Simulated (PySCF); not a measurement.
## Excited-state calculation of C$_{5}$H$_{10}$SSi

The run: excited-state calculation of C$_{5}$H$_{10}$SSi. Method and program: TDA PBE0/def2-SVPD, vertical, gas phase, core orbitals frozen in the response (PySCF 2.14.0).

The geometry comes from this level: GFN2-xTB. It belongs to a series of runs on one base structure; here: PBE0/def2-SVPD; 6 states, TDA; level_shift 0.1.

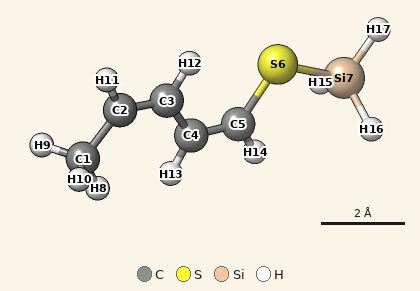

Fig. 1: The structure as given in the input (ball-and-stick view, seen at a tilt; atoms are numbered from 1 in the order of the input). Bond lengths as drawn: C–C 1.34 to 1.49 Å, C–H 1.08 to 1.09 Å, C–S 1.76 Å, H–Si 1.45 to 1.46 Å and S–Si 2.15 Å.

Key numbers

```csv
quantity,value
outcome,converged
total energy,−883.365084 hartree
HOMO,−5.96 eV
LUMO,−0.86 eV
dipole moment,1.18 D
mean polarisability,123.73 a.u.
lowest singlet excitation,4.84 eV
hardware,"1 CPU thread, shared host"
wall time,31 s
peak memory,0.85 GiB
```

Remarks

Settings chosen away from the usual ones: PBE0/def2-SVPD; 6 states, TDA; level_shift 0.1.

The input
```
{"job": {"kind": "uv", "xc": "PBE0", "basis": "def2-SVPD", "nstates": 6, "ntriplets": 2, "tda": true, "scf": {"level_shift": 0.1}}, "charge": 0, "multiplicity": 1}
C     -3.345706     0.241461    -0.431692
C     -2.153622     0.174152    -1.325225
C     -0.869212     0.128258    -0.962316
C     -0.356754     0.134353     0.381912
C      0.942227     0.087132     0.695272
S      2.243748     0.009257    -0.487146
Si     3.957675    -0.035129     0.807110
H     -3.075548     0.254106     0.619182
H     -3.993399    -0.616508    -0.614079
H     -3.923573     1.139089    -0.653426
H     -2.389448     0.161992    -2.381751
H     -0.109294     0.081385    -1.731322
H     -1.062328     0.179954     1.199970
H      1.270019     0.094269     1.723134
H      3.847437    -1.212977     1.661442
H      3.944017     1.180364     1.614492
H      5.066763    -0.098430    -0.125469
```

The first line tells a small driver script what to run in PySCF; the rest is the geometry in Å.

Launch command:
```bash
OMP_NUM_THREADS=1 python <driver script> task.json out
```

What the program printed
```
final grid: 133432 points
cycle   1  E = -883.3303642959  dE =  6.400e-01  |g| = 3.210e-01  |ddm| = 9.017e+00
cycle   2  E = -883.3432168118  dE = -1.285e-02  |g| = 2.792e-01  |ddm| = 2.282e+00
cycle   3  E = -883.3644911379  dE = -2.127e-02  |g| = 4.371e-02  |ddm| = 1.316e+00
cycle   4  E = -883.3649316999  dE = -4.406e-04  |g| = 2.390e-02  |ddm| = 1.821e-01
cycle   5  E = -883.3650797296  dE = -1.480e-04  |g| = 3.558e-03  |ddm| = 8.058e-02
cycle   6  E = -883.3650838009  dE = -4.071e-06  |g| = 1.263e-03  |ddm| = 2.006e-02
cycle   7  E = -883.3650842324  dE = -4.315e-07  |g| = 5.693e-04  |ddm| = 3.998e-03
cycle   8  E = -883.3650843218  dE = -8.938e-08  |g| = 1.458e-04  |ddm| = 2.288e-03
cycle   9  E = -883.3650843288  dE = -7.030e-09  |g| = 4.078e-05  |ddm| = 7.307e-04
cycle  10  E = -883.3650843295  dE = -6.828e-10  |g| = 1.054e-05  |ddm| = 1.831e-04
level shift removed, Fock matrix diagonalised once more
converged SCF energy = -883.3650843295

Static polarisability (au): isotropic 123.728, principal 77.860 94.257 199.067

Singlet excitations
state   eV       nm        f      main configurations
  1   4.8403    256.1   0.00274   H->L+1 0.96
  2   4.9224    251.9   0.76253   H->L 0.87, H-1->L 0.08
  3   5.3941    229.9   0.00043   H->L+2 0.85, H->L+3 0.08
  4   5.8349    212.5   0.00701   H->L+3 0.88, H->L+2 0.09
  5   6.0028    206.5   0.00176   H->L+4 0.88
  6   6.0835    203.8   0.01438   H->L+5 0.83

Triplet excitations (Tamm-Dancoff, eV): 2.8070 4.6626
```

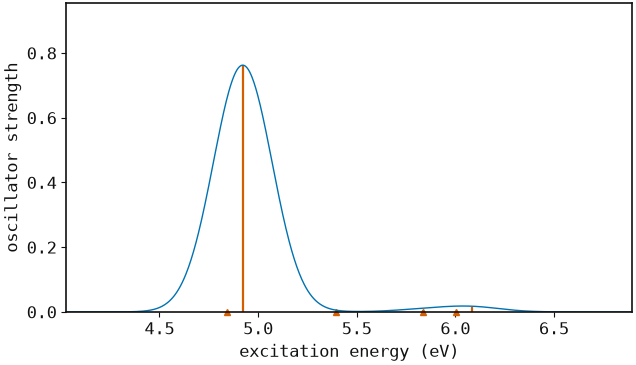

Fig. 2: Computed excitations as sticks (degenerate states added up, dark ones marked on the axis), with a Gaussian envelope of 0.35 eV full width at half maximum, scaled to the tallest. Of the 6 states the lowest lies at 4.84 eV (f = 0.003); the strongest line is at 4.92 eV, or 252 nm (f = 0.763).

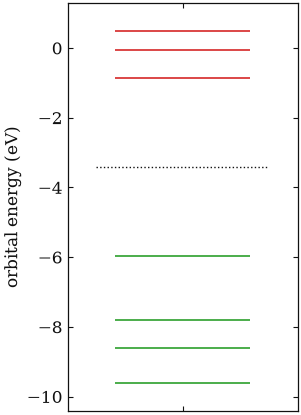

Fig. 3: Orbital energies near the frontier; the dotted line parts filled from empty levels, and levels within 0.02 eV of each other stand side by side. Highest filled −5.96 eV, lowest empty −0.86 eV, 5.10 eV apart.

Hardware: one thread of Arm Neoverse V2. The machine was shared with other jobs.
